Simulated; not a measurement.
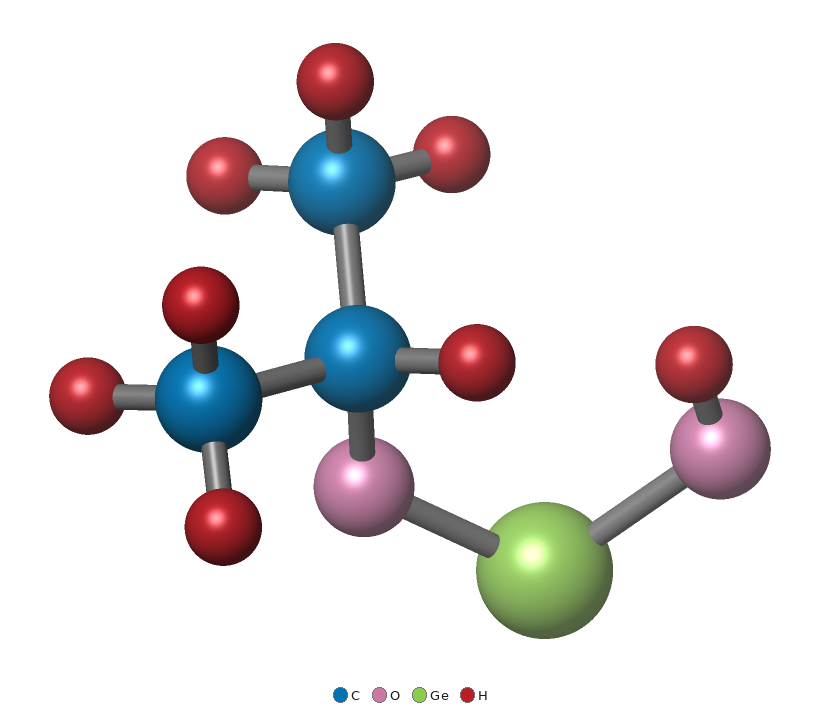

The structure as it stands in the input.

The calculation was set up as follows.

```yaml
crystal:
  periodic: [false, false, false]
  atoms:
    - {symbol: C, position_ang: [-0.082500, -1.316549, 0.316804]}
    - {symbol: C, position_ang: [0.198497, 0.109707, -0.118511]}
    - {symbol: C, position_ang: [1.371706, 0.196140, -1.072714]}
    - {symbol: O, position_ang: [-0.937100, 0.650667, -0.765523]}
    - {symbol: Ge, position_ang: [-2.353094, 1.492843, -0.071496]}
    - {symbol: O, position_ang: [-1.997996, 1.469364, 1.683940]}
    - {symbol: H, position_ang: [-0.922401, -1.356763, 1.014687]}
    - {symbol: H, position_ang: [-0.334496, -1.927011, -0.553544]}
    - {symbol: H, position_ang: [0.790893, -1.754111, 0.806579]}
    - {symbol: H, position_ang: [0.444275, 0.711236, 0.772036]}
    - {symbol: H, position_ang: [2.281817, -0.187626, -0.605327]}
    - {symbol: H, position_ang: [1.166108, -0.391253, -1.970651]}
    - {symbol: H, position_ang: [1.544433, 1.230906, -1.372911]}
    - {symbol: H, position_ang: [-1.183144, 1.043248, 1.965432]}
basis:
  gaussian: {orbitals: def2-SVP}
hamiltonian: {xc: {name: r2SCAN}, dispersion: rvv10}
md: {timestep: 1 fs, n_steps: 50, ensemble: nvt_langevin, temperature: 1500, initial_velocities: maxwell_boltzmann, friction: 0.01, seed: 794}
```

Command:

```sh
dft run in.yaml --threads 4 --pin off --events-out ev --progress --plain --max-ram 11315MiB
```

What the program printed (its end):

```
mean field -63833.73646661 eV, -2345.8465470871 hartree, gradient 2.5e-5 eV, S^2 0.000000; 1 other end points of the search recorded, 0 dependent functions left out
the calculation of the forces begins
reference -63833.73647806 eV, -2345.8465475081 hartree; 37, 37 occupied and 105, 105 virtual orbitals, 1575 factors
md step    50: t =    50.00 fs  T =  1096.8 K  F+E_penalty+E_count = -63833.73646661 eV  E_kin = 1.984793 eV  (33 SCF iters)
Total energy: -63833.73647806 eV, -2345.8465475081 hartree
Atom 0 at    -0.176483    -1.238128     0.493327 Å, force    -0.290972    -0.845817    -0.516630 eV/Å
Atom 1 at     0.196274     0.189513    -0.066370 Å, force    -1.312416    -3.119894    -2.314578 eV/Å
Atom 2 at     1.249195     0.279682    -1.241462 Å, force     1.037342    -0.026802     0.041567 eV/Å
Atom 3 at    -0.982166     0.677753    -0.705252 Å, force     1.248536     0.009029    -0.636662 eV/Å
Atom 4 at    -2.381128     1.584193    -0.220944 Å, force    -0.969194     0.234386     0.131864 eV/Å
Atom 5 at    -2.071594     1.282689     1.496028 Å, force     0.027342     0.591345     1.239986 eV/Å
Atom 6 at    -0.568940    -1.218951     1.529965 Å, force    -0.568505     0.473147    -0.430952 eV/Å
Atom 7 at    -0.832063    -1.915675    -0.157078 Å, force     0.397557     1.357812     0.505734 eV/Å
Atom 8 at     0.665388    -1.892255     0.662718 Å, force     1.285338    -0.154667    -0.181082 eV/Å
Atom 9 at     0.481110     0.666590     0.878634 Å, force     0.508007     1.173604    -0.248187 eV/Å
Atom 10 at     2.230502     0.148227    -0.823029 Å, force     1.152640     0.540479     1.013884 eV/Å
Atom 11 at     1.516736    -0.493904    -2.104704 Å, force    -2.216747     1.156280     1.357058 eV/Å
Atom 12 at     1.184296     1.350612    -1.610038 Å, force     0.121092    -1.202277    -0.034242 eV/Å
Atom 13 at    -1.119123     1.181251     1.675896 Å, force    -0.420021    -0.186623     0.072240 eV/Å
Dipole moment:     0.439453    -0.058463     0.020575 e Å
```

The run converged.

The calculation behind this (14 atoms in its input) took 4.9 min of wall time on 4 threads of Arm Neoverse V1. The host was shared, and the program was a development build.
